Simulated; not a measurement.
# A correction line for wB97M-V/def2-TZVPP: vertical ionisation energy

The vertical ionisation energy (cation less neutral) in eV of 7 molecular compounds of W: x at wB97M-V/def2-TZVPP, y at CCSD(T)/def2-TZVPP. Shapes, held fixed at every level: PBE0-D4/def2-TZVP. Flexible molecules stand in one conformer, not always the lowest. Programs: an electronic-structure code.

| molecule | x (eV) | y (eV) |
| --- | --- | --- |
| CH6O4SW (SMILES C[O][W]([OH])([OH])([OH])=[S]) | 9.46 | 9.44 |
| W(OH)3Cl3 | 10.80 | 10.63 |
| W(OH)4ClF | 10.91 | 10.73 |
| CH3Cl3O2W (SMILES C[O][W](=[O])([Cl])([Cl])[Cl]) | 10.95 | 10.75 |
| W(OH)3Cl2F | 11.02 | ? |
| W(OH)Cl5 | 11.10 | 10.92 |
| W(OH)5F | 11.40 | 11.34 |

**Question.** Fit y = c + s·x to the known rows and predict y for W(OH)3Cl2F.

**Answer.** 
1. Means of the 6 rows: x = 10.7700, y = 10.635.
2. Σ(Δx)² = 2.2748, Σ(Δx·Δy) = 2.1375, so the slope is 2.1375/2.2748 = 0.93964.
3. Intercept: 10.635 − (0.93964) × 10.7700 = 0.515. The largest residual of the fit is 0.11.
4. W(OH)3Cl2F: 0.515 + 0.93964 × 11.02 = 10.87 eV.

CCSD(T)/def2-TZVPP gives 10.79 eV, so the prediction is off by +0.08 eV, within the largest residual. Uncorrected, wB97M-V/def2-TZVPP misses W(OH)3Cl2F by +0.23 eV, and the other rows by 0.14 on average. The line removes about 65 % of this miss. Left out in turn, the other rows are missed by 0.13 eV on average, no better than no correction. Cations run unrestricted. For atoms past krypton def2 sets carry core potentials with scalar relativity. Outer-core shells of W are correlated, in sets that cover them unevenly.

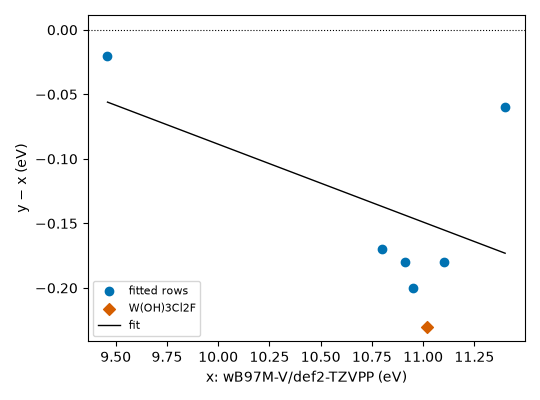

The correction y − x against x, with the fitted line and the withheld molecule.

Wall-clock times with 8 to 13 atoms in the input: wB97M-V/def2-TZVPP single point (7 runs), 6 to 21 s each; CCSD(T)/def2-TZVPP single point (7 runs), 12 to 30 s each. They ran on one NVIDIA H100 GPU, with 2 to 3 threads of AMD EPYC 7R13 (where recorded). The times give a sense of scale, and aren't a controlled comparison. Some hosts and some GPUs were shared, so the times are rough. The program was a development build.
